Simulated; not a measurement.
# Dielectric response of MgO (110) films, part 4 of 5

Aim: the electronic and static ε of rocksalt MgO (110) from films of several thicknesses in a field.

Plane-wave DFT, PBE, built-in PAW (the session's first sound run).

So far, thickness (Å): step 6 (response with the atoms held, 10 atoms, units 5) 7.44; step 14 (16 atoms, units 8) 11.9.

## (17) Single point on the relaxed film, 24 atoms, units 12

The next thickness, treated alike, so that differences show the interior and the faces cancel.

input.yaml reads:

```yaml
crystal:
  lattice:
    - [2.97691955, 0.0, 0.0]
    - [0.0, 4.21, 0.0]
    - [0.0, 0.0, 34.3730575184]
  atoms:
    - { symbol: Mg, position: [0.5, 0.5, 0.2621214714] }
    - { symbol: O, position: [0.5, 0.0, 0.2595401278] }
    - { symbol: Mg, position: [0.0, 0.0, 0.3000789182] }
    - { symbol: O, position: [0.0, 0.5, 0.3017549446] }
    - { symbol: Mg, position: [0.5, 0.5, 0.3469591416] }
    - { symbol: O, position: [0.5, 0.0, 0.3463858103] }
    - { symbol: Mg, position: [0.0, 0.0, 0.3898230163] }
    - { symbol: O, position: [0.0, 0.5, 0.390101221] }
    - { symbol: Mg, position: [0.5, 0.5, 0.4342219795] }
    - { symbol: O, position: [0.5, 0.0, 0.4341024259] }
    - { symbol: Mg, position: [0.0, 0.0, 0.477957067] }
    - { symbol: O, position: [0.0, 0.5, 0.4780272561] }
    - { symbol: Mg, position: [0.5, 0.5, 0.5220429329] }
    - { symbol: O, position: [0.5, 0.0, 0.5219727437] }
    - { symbol: Mg, position: [0.0, 0.0, 0.5657780205] }
    - { symbol: O, position: [0.0, 0.5, 0.5658975739] }
    - { symbol: Mg, position: [0.5, 0.5, 0.6101769837] }
    - { symbol: O, position: [0.5, 0.0, 0.6098987789] }
    - { symbol: Mg, position: [0.0, 0.0, 0.6530408585] }
    - { symbol: O, position: [0.0, 0.5, 0.6536141896] }
    - { symbol: Mg, position: [0.5, 0.5, 0.699921082] }
    - { symbol: O, position: [0.5, 0.0, 0.6982450555] }
    - { symbol: Mg, position: [0.0, 0.0, 0.7378785288] }
    - { symbol: O, position: [0.0, 0.5, 0.7404598724] }
kpoints:
  mp_grid: { grid: [10, 6, 1] }
hamiltonian:
  xc: pbe
scf:
  occupations: { method: fixed }
  convergence: { dr2_threshold: 1.0e-09 }
efield:
  axis: 3
  dipole_correction: true
  ramp_position: 0.97
  ramp_width: 0.06
output:
  eigenvalues: true
  dos: { projected: true, e_range: [-7, 7] }
  write_potential: true
  write_density: true
  volumetric_format: npy
checkpoint:
  write: end12.run
  compress: false
  write_wavefunctions: false
```

Command:

```sh
$ dft run input.yaml --threads 4 --pin off --max-ram 8192MiB --backend cpu --events-out ev --progress --plain --runs-dir out
```

Numbers of over 12 decimals in the logs are rounded to 6 here.

The log of the run:

```text
[...]
Crystal: 24 atoms, lattice volume = 430.792 Å³
Basis set: ecut = 420 eV, 8325 PW (Γ)
Bands: 120, of which v1, the nominal top of the filled ones, is band 96 counted from 1 (95 counted from 0)
Symmetry: 4 space group operations
k-points: 24 of 60
[...]
k-point 0: bands = [... 92 lower, 1.5770, 1.6375, 2.5277, 2.5277, 4.6566, 4.6756, 6.5588, 7.0325, ... 20 higher]
  k-point 1: bands = [... 92 lower, 1.4988, 1.5409, 2.5045, 2.5045, 4.9917, 4.9963, 7.0383, 7.2873, ... 20 higher]
  k-point 2: bands = [... 92 lower, 1.4848, 1.4870, 2.4595, 2.4596, 5.5714, 5.5718, 7.9435, 8.1567, ... 20 higher]
  k-point 23: bands = [... 92 lower, 1.0640, 1.0640, 1.6749, 1.6749, 7.6113, 7.6113, 9.6482, 9.6482, ... 20 higher]
[key lines of the parts left out:]
SCF converged after 10 iterations
Free energy (F): -29926.231209 eV
Fermi energy:    2.527713 eV
Dipole field:    D = 0.000000 V/Å  (p = 0.000000 e·Å, saw-weighted, corrected)
Work function:   Φ+ = 4.6036 eV   Φ− = 4.6035 eV
```

The job ended after 66 s (4 threads of Arm Neoverse V1, shared host; peak memory 2 GiB; 4.3 min of CPU time).

Running mean over 1.488 Å of the planar mean; the ramp of the sawtooth is left out. Electron's electrostatic potential energy less the highest filled level against z:

| z (Å) | electron's electrostatic potential energy less the highest filled level (eV) |
| --- | --- |
| 4 | 4.60 |
| 6 | 4.59 |
| 8 | 1.24 |
| 10 | -6.86 |
| 12 | -5.99 |
| 14 | -5.83 |
| 16 | -5.98 |
| 18 | -6.04 |
| 20 | -5.84 |
| 22 | -6.09 |
| 24 | -6.22 |
| 26 | -2.25 |
| 28 | 4.56 |
| 30 | 4.60 |

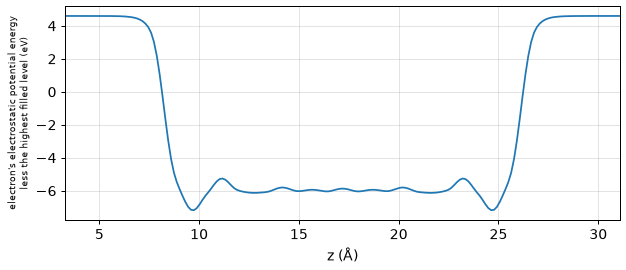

Electron's electrostatic potential energy less the highest filled level against z.

The gap is 2.13 eV, with the valence edge 4.60 eV and the conduction edge 2.47 eV under the upper vacuum level.

## (18) Single point, 24 atoms, units 12, field 0.05 V/Å

Edit input.yaml of step 17 so:

```diff
@@ -36,3 +36,3 @@
   occupations: { method: fixed }
-  convergence: { dr2_threshold: 1.0e-09 }
+  convergence: { dr2_threshold: 1.0e-10 }
 efield:
@@ -42,5 +42,4 @@
   ramp_width: 0.06
+  amplitude: 0.05
 output:
-  eigenvalues: true
-  dos: { projected: true, e_range: [-7, 7] }
   write_potential: true
@@ -48,5 +47 @@
   volumetric_format: npy
-checkpoint:
-  write: end12.run
-  compress: false
-  write_wavefunctions: false
```

The log of the run:

```text
[...]
Crystal: 24 atoms, lattice volume = 430.792 Å³
Basis set: ecut = 420 eV, 8325 PW (Γ)
Bands: 120, of which v1, the nominal top of the filled ones, is band 96 counted from 1 (95 counted from 0)
Symmetry: 4 space group operations
k-points: 24 of 60
[...]
k-point 0: bands = [... 92 lower, 1.5912, 1.6676, 2.4040, 2.6512, 4.5244, 4.8067, 6.5411, 6.8386, ... 20 higher]
  k-point 1: bands = [... 92 lower, 1.5506, 1.5797, 2.3806, 2.6282, 4.8475, 5.1394, 6.9818, 7.1440, ... 20 higher]
  k-point 2: bands = [... 92 lower, 1.3844, 1.6011, 2.3353, 2.5836, 5.4199, 5.7225, 7.7553, 8.2304, ... 20 higher]
  k-point 23: bands = [... 92 lower, 1.0734, 1.1705, 1.5582, 1.7921, 7.4804, 7.7419, 9.5083, 9.6351, ... 20 higher]
[key lines of the parts left out:]
SCF converged after 14 iterations
Free energy (F): -29926.232404 eV
Fermi energy:    2.651164 eV
Dipole field:    D = 0.020082 V/Å  (p = 0.047809 e·Å, saw-weighted, corrected)
```

The job ended after 72 s (4 threads; peak memory 2 GiB).

The dipole is 0.0478 e·Å, and the gap on the mesh 1.873 eV.

## (19) Atoms held, 24 atoms, units 12, field -0.05 V/Å

Edit input.yaml of step 18 so:

```diff
@@ -42,3 +42,3 @@
   ramp_width: 0.06
-  amplitude: 0.05
+  amplitude: -0.05
 output:
```

The log of the run:

```text
[...]
Crystal: 24 atoms, lattice volume = 430.792 Å³
Basis set: ecut = 420 eV, 8325 PW (Γ)
Bands: 120, of which v1, the nominal top of the filled ones, is band 96 counted from 1 (95 counted from 0)
Symmetry: 4 space group operations
k-points: 24 of 60
[...]
k-point 0: bands = [... 92 lower, 1.5912, 1.6676, 2.4040, 2.6512, 4.5244, 4.8067, 6.5411, 6.8386, ... 20 higher]
  k-point 1: bands = [... 92 lower, 1.5506, 1.5797, 2.3806, 2.6282, 4.8475, 5.1394, 6.9818, 7.1440, ... 20 higher]
  k-point 2: bands = [... 92 lower, 1.3844, 1.6011, 2.3353, 2.5836, 5.4199, 5.7225, 7.7553, 8.2304, ... 20 higher]
  k-point 23: bands = [... 92 lower, 1.0734, 1.1705, 1.5582, 1.7921, 7.4804, 7.7419, 9.5083, 9.6351, ... 20 higher]
[key lines of the parts left out:]
SCF converged after 14 iterations
Free energy (F): -29926.232404 eV
Fermi energy:    2.651164 eV
Dipole field:    D = -0.020082 V/Å  (p = -0.047809 e·Å, saw-weighted, corrected)
```

It took 73 s on 4 threads; peak memory 2 GiB; 4.8 min of CPU time.

The dipole is -0.0478 e·Å, and the gap on the mesh 1.873 eV.

## (20) Response with the atoms held, 24 atoms, units 12

This step: plane-wave DFT, PBE, built-in PAW; response to a field along the normal, atoms held.

Local field over the applied field, running mean. From the potentials at -0.05 and 0.05 V/Å; running mean over 1.488 Å, taken twice. Local field over applied field against z:

| z (Å) | local field over applied field |
| --- | --- |
| 6 | 0.963 |
| 8 | 0.485 |
| 10 | 0.249 |
| 12 | 0.301 |
| 14 | 0.308 |
| 16 | 0.308 |
| 18 | 0.308 |
| 20 | 0.309 |
| 22 | 0.298 |
| 24 | 0.277 |
| 26 | 0.363 |
| 28 | 0.929 |
| 30 | 0.998 |

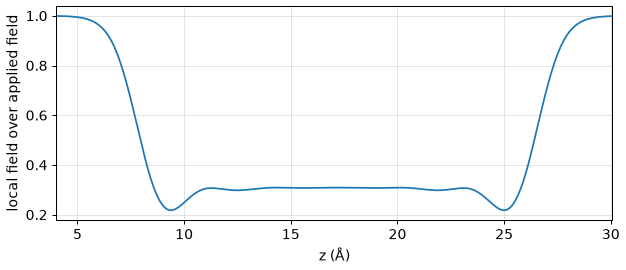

Local field over applied field against z.

The induced dipole is that of a conductor 13.81 Å thick.

## (21) Field on, atoms free, 24 atoms, units 12, field 0.05 V/Å

This step: plane-wave DFT, PBE, built-in PAW.

The same pair of relaxations in the field for this thickness.

Edit input.yaml of step 19 so:

```diff
@@ -42,3 +42,6 @@
   ramp_width: 0.06
-  amplitude: -0.05
+  amplitude: 0.05
+relax:
+  f_tol: 0.0006
+  max_steps: 70
 output:
```

The log of the run:

```text
[...]
Crystal: 24 atoms, lattice volume = 430.792 Å³
Basis set: ecut = 420 eV, 8325 PW (Γ), exchange–correlation on 40×60×480 points (8 copies of the dense FFT grid, shifted against one another)
Bands: 120, of which v1, the nominal top of the filled ones, is band 96 counted from 1 (95 counted from 0)
Symmetry: 4 space group operations
k-points: 24 of 60
[...]
- { symbol: O, position: [0.0, 0.5, 0.565869] }
    - { symbol: Mg, position: [0.5, 0.5, 0.610201] }
    - { symbol: O, position: [0.5, 0.0, 0.609877] }
    - { symbol: Mg, position: [0.0, 0.0, 0.653074] }
    - { symbol: O, position: [0.0, 0.5, 0.653580] }
    - { symbol: Mg, position: [0.5, 0.5, 0.699939] }
    - { symbol: O, position: [0.5, 0.0, 0.698234] }
    - { symbol: Mg, position: [0.0, 0.0, 0.737918] }
    - { symbol: O, position: [0.0, 0.5, 0.740418] }
[key lines of the parts left out:]
SCF converged after 5 iterations
Free energy (F): -29926.231675 eV
Fermi energy:    2.561986 eV
Dipole field:    D = 0.025698 V/Å  (p = 0.061179 e·Å, saw-weighted, corrected)
```

The job ended after 2.5 min (4 threads; peak memory 1.6 GiB; 9.8 min of CPU time).

No atom moved by 0.005 Å in the relaxation.

The relaxation took 4 steps and lowered the energy by 3.3e-4 eV; the largest force on the free atoms ends at 2.7e-4 eV/Å.

The dipole is 0.0612 e·Å, and the gap on the mesh 2.051 eV.

## (22) Relaxing in the field, 24 atoms, units 12, field -0.05 V/Å

The opposite sign, again from the field-free geometry; the difference of the two cancels what relaxes without a field.

Edit input.yaml of step 21 so:

```diff
@@ -42,3 +42,3 @@
   ramp_width: 0.06
-  amplitude: 0.05
+  amplitude: -0.05
 relax:
```

The log of the run:

```text
[...]
Crystal: 24 atoms, lattice volume = 430.792 Å³
Basis set: ecut = 420 eV, 8325 PW (Γ), exchange–correlation on 40×60×480 points (8 copies of the dense FFT grid, shifted against one another)
Bands: 120, of which v1, the nominal top of the filled ones, is band 96 counted from 1 (95 counted from 0)
Symmetry: 4 space group operations
k-points: 24 of 60
[...]
- { symbol: O, position: [0.0, 0.5, 0.565927] }
    - { symbol: Mg, position: [0.5, 0.5, 0.610154] }
    - { symbol: O, position: [0.5, 0.0, 0.609922] }
    - { symbol: Mg, position: [0.0, 0.0, 0.653009] }
    - { symbol: O, position: [0.0, 0.5, 0.653649] }
    - { symbol: Mg, position: [0.5, 0.5, 0.699905] }
    - { symbol: O, position: [0.5, 0.0, 0.698257] }
    - { symbol: Mg, position: [0.0, 0.0, 0.737840] }
    - { symbol: O, position: [0.0, 0.5, 0.740503] }
[key lines of the parts left out:]
SCF converged after 5 iterations
Free energy (F): -29926.231675 eV
Fermi energy:    2.561986 eV
Dipole field:    D = -0.025698 V/Å  (p = -0.061179 e·Å, saw-weighted, corrected)
```

Run time: 2.5 min. Hardware: 4 threads; peak memory 1.6 GiB.

No atom moved by 0.005 Å in the relaxation.

The relaxation took 4 steps and lowered the energy by 3.3e-4 eV; the largest force on the free atoms ends at 2.7e-4 eV/Å.

The dipole is -0.0612 e·Å, and the gap on the mesh 2.051 eV.

## (23) Response with the atoms relaxed, 24 atoms, units 12

This step: plane-wave DFT, PBE, built-in PAW; response to a field along the normal, atoms relaxed.

Numbers from this step:

* equivalent conductor thickness p/(ε₀AE): 17.67 Å
* inner field over outer field: 0.09691
* local ε in the middle: 10.32

The local field over applied field oscillates, so the rows of the table below give means over windows of 2.5 Å about each position, cut where the curve ends. Its maxima inside the range that stand out by 2 % of the span (Å: value): 10.7: 0.163, 13.7: 0.116, 17.2: 0.0984, 20.6: 0.116, 23.6: 0.163. Its minima: 9.3: -0.0368, 12.3: 0.0493, 15.2: 0.0772, 19.2: 0.0772, 22.1: 0.0494, 25.1: -0.0368.

Local field over the applied field, running mean. From the potentials at -0.05 and 0.05 V/Å; running mean over 1.488 Å, taken twice. Table of local field over applied field by z; means over each step:

| z (Å) | local field over applied field |
| --- | --- |
| 5.0 | 0.988 |
| 7.5 | 0.578 |
| 10.0 | 0.0651 |
| 12.5 | 0.0836 |
| 15.0 | 0.0902 |
| 17.5 | 0.0933 |
| 20.0 | 0.0957 |
| 22.5 | 0.0952 |
| 25.0 | 0.0734 |
| 27.5 | 0.774 |
| 30.0 | 0.994 |

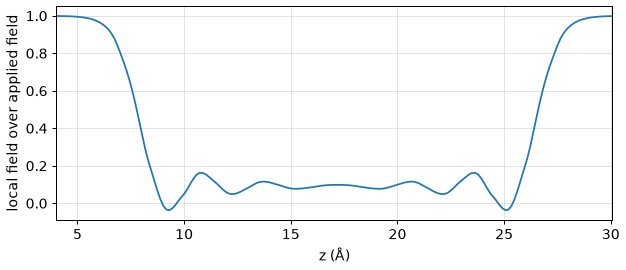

Local field over applied field, plotted against z.

The induced dipole is that of a conductor 17.67 Å thick.

## (24) Electronic ε from the series

This step: plane-wave DFT, PBE, built-in PAW; permittivity from the thickness series, atoms held.

Each added layer adds t(1 − 1/ε) to the dipole term, so the slope against thickness gives ε without a choice of where the film ends.

Numbers from this step:

```
slope                : 0.6892
intercept of the fit : 2.409 Å
ε of the interior    : 3.217
```

The equivalent conductor thickness by distance between the outer atoms:

| distance between the outer atoms (Å) | equivalent conductor thickness (Å) |
| --- | --- |
| 5.96 | 6.52 |
| 10.49 | 9.63 |
| 16.53 | 13.8 |

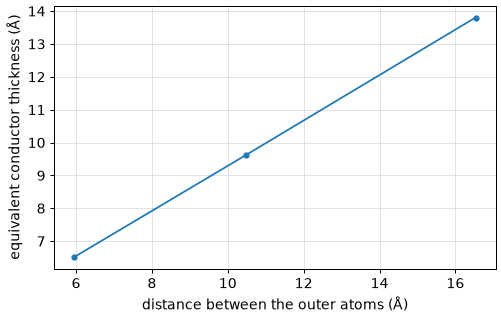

Equivalent conductor thickness against distance between the outer atoms.

By hand, from the thinnest and the thickest film: slope = (13.805 − 6.520) / (16.531 − 5.957) = 0.689, so ε = 1/(1 − 0.689) = 3.21.

## (25) Static ε from the series

This step: plane-wave DFT, PBE, built-in PAW; permittivity from the thickness series, atoms relaxed.

The same fit for the relaxed films. The nearer its slope lies to 1, the more ε hangs on small errors.

Numbers from this step:

- slope: 0.9029
- intercept of the fit: 2.741 Å
- ε of the interior: 10.30

Table of equivalent conductor thickness by distance between the outer atoms:

| distance between the outer atoms (Å) | equivalent conductor thickness (Å) |
| --- | --- |
| 5.96 | 8.12 |
| 16.53 | 17.7 |

By hand, from the thinnest and the thickest film: slope = (17.666 − 8.120) / (16.531 − 5.957) = 0.903, so ε = 1/(1 − 0.903) = 10.3. One nm of such a film has the capacitance of 3.9/10.3 = 0.38 nm of SiO₂ (its equivalent oxide thickness).

## (26) The bulk crystal

This step: plane-wave DFT, PBE, built-in PAW.

System of this step: rocksalt MgO. The structure is cubic, space group Fm-3m (No. 225). The conventional cell has a = 4.210 Å, b = 4.210 Å, c = 4.210 Å, α = 90.00°, β = 90.00°, γ = 90.00°. Mg has 6 O at 2.10 Å nearest. O has 6 Mg at 2.10 Å nearest. Farther neighbours and most contacts between anions are not listed.

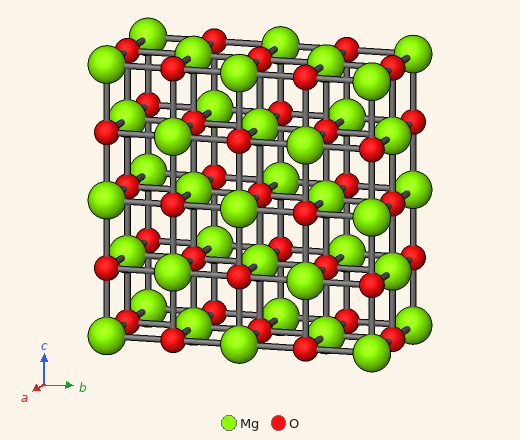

The cell of this step (magnesium green, oxygen red). 1×2×2 conventional cells are drawn. Some periodic images of atoms are drawn too.

Band edges are better read in the bulk than in a thin slab, where confinement and surface states shift them. The bulk run gives them against its mean potential.

input.yaml reads:

```yaml
crystal:
  lattice:
    - [0.0, 2.105, 2.105]
    - [2.105, 0.0, 2.105]
    - [2.105, 2.105, 0.0]
  atoms:
    - { symbol: Mg, position: [0.0, 0.0, 0.0] }
    - { symbol: O, position: [0.5, 0.5, 0.5] }
kpoints:
  mp_grid: { grid: [12, 12, 12] }
  band_path: { path: [VBM, CBM], npoints: 1 }
hamiltonian:
  xc: pbe
scf:
  occupations: { method: fixed }
  convergence: { dr2_threshold: 1.0e-09 }
output:
  eigenvalues: true
checkpoint:
  write: bulk.run
  compress: false
  write_wavefunctions: false
```

The log of the run:

```text
[...]
Crystal: 2 atoms, lattice volume = 18.655 Å³
Basis set: ecut = 420 eV, 339 PW (Γ)
Bands: 12, of which v1, the nominal top of the filled ones, is band 8 counted from 1 (7 counted from 0)
Symmetry: 48 space group operations
[...]
k-points: 72 of 1728
[...]
SCF iter   1: F=—  HF=-2494.130098 eV  |F-HF|=—  |Δ(HF+E_count)|=         —  Δρ=5.70e-4  dr2=6.59e-6  ethr=1.77e-3  ⟨swp⟩=4.6  Hψ=4514  notcnv=0  defer=119
[...]
SCF iter   6: F=-2494.130171 eV  HF=-2494.130171 eV  |F-HF|=7.50e-10  |Δ(HF+E_count)|=   2.10e-8  Δρ=3.04e-6  dr2=8.96e-10  ethr=6.25e-12  ⟨swp⟩=3.2  Hψ=3673  notcnv=0
SCF 1 converged in 6 iterations: F = -2494.130171 eV  dr2 = 8.96e-10
[...]
SCF converged after 6 iterations
Free energy (F): -2494.130171 eV
[...]
Internal energy: -2494.130171 eV  (E = F + TS)
E sigma→0 (E₀):  -2494.130171 eV
Fermi energy:    8.153106 eV
[...]
--- Band table (eV; the first three rows and the last of 72) ---
  k-point 0: bands = [... 4 lower, -9.1065, 8.1531, 8.1531, 8.1531, 12.9107, 23.9833, 23.9833, 23.9833]
  k-point 1: bands = [... 4 lower, -9.0300, 7.6838, 8.1058, 8.1058, 13.3653, 23.0189, 24.1532, 24.1532]
  k-point 2: bands = [... 4 lower, -8.8140, 6.6469, 7.9789, 7.9789, 14.3314, 21.6455, 24.5550, 24.5550]
  k-point 71: bands = [... 4 lower, -7.5005, 5.2166, 5.2166, 6.3857, 19.8249, 19.8249, 20.3534, 23.7134]
```

Elapsed: 0.75 s, on 4 threads; peak memory 0.25 GiB; 1.9 s of CPU time.

This step gave:

| Quantity | Value |
| --- | --- |
| gap on the k-mesh | 4.758 eV |
| gap along the path | 4.758 eV |
| smallest direct gap along the path | 4.758 eV |
| gap, the smaller of path and mesh | 4.758 eV |

The gap is 4.76 eV.

## (27) Band edges against the vacuum, levels PBE

This step: plane-wave DFT, PBE, built-in PAW; band edges against the vacuum, bulk levels by PBE.

System of this step: MgO (110), 12 units. The cell holds 24 atoms: 12 Mg and 12 O. Its edges and angles: a = 2.977 Å, b = 4.210 Å, c = 34.373 Å, α = 90.0°, β = 90.0°, γ = 90.0°. It derives from MgO (rocksalt MgO). Vacuum lies along c.

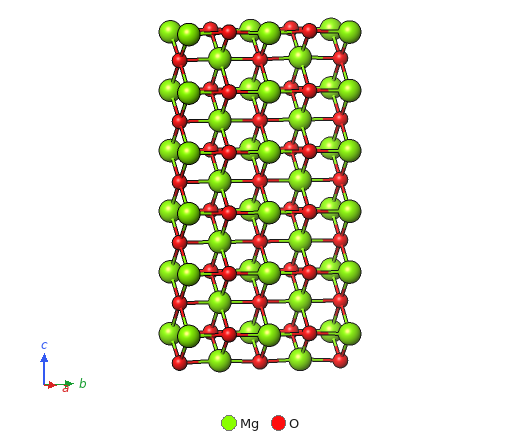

The cell of this step (magnesium green, oxygen red). 1×2×1 cells are drawn. Some periodic images of atoms are drawn too.

The averaged potential in the middle of the thickest slab ties the bulk's levels to the vacuum level.

align.yaml reads:

```yaml
surface:
  bulk: { run: bulk.run }
  slab: { run: end12.run, axis: 3 }
  face: plus
  period: 1.48846
```

Command:

```sh
$ dft align-bands align.yaml -- --threads 4 --pin off
```

The log of the run:

```text
plus face
ionisation energy 5.383 eV
electron affinity 0.626 eV
  bulk: levels by pbe on the potential of pbe; from 16.44 to 17.93 Å its average varies by 0.1722 eV and climbs by -0.0000; the bulk's density to 1.65 % (its layers are strained against the bulk's: take a thicker slab or side, or run the bulk at their strain)
  vacuum: slopes by 0.0001 eV/Å; line-up 10.5509 eV
  the slab's own level stands +0.780 eV from the bulk's
  of the slab's run: its band edges are its mesh's, and a band can turn off it. A run with kpoints.band_path: { path: [VBM, CBM], npoints: 1 } finds the zone's; the potential's macroscopic average varies by 0.1722 eV from 16.442 to 17.931 Å, more than 0.03 eV: the crystal is too thin there to have an interior, or the window reaches out of it, or the period is not the layers'
```

The job ended after 0.08 s (4 threads).

This step gave:

| Quantity | Value |
| --- | --- |
| ionisation energy | 5.383 eV |
| electron affinity | 0.6258 eV |
| slab level shift | 0.7797 eV |

Check by hand: ionisation energy less affinity, 5.38 − (0.63) = 4.76 eV, is the bulk gap at this level.

The program warns that the averaged potential varies by 0.17 eV in the slab's middle, which these edges carry as an error.

(Part 4 of 5 ends here.)

[Logs are printed without paths, hosts, clocks, repeated set-up lines and the standing remarks that a program may print on its own settings, such as how far it seeks lower states.]

[Hosts, paths, dates, database ids (printed as entryN), source tags and the programs' standing remarks are cut or masked in the printed files.]

[Maps of the electrostatic potential energy from the program leave out the sawtooth potential of an applied field or a dipole correction, so their vacuum need not be flat; planar profiles and work functions include it.]
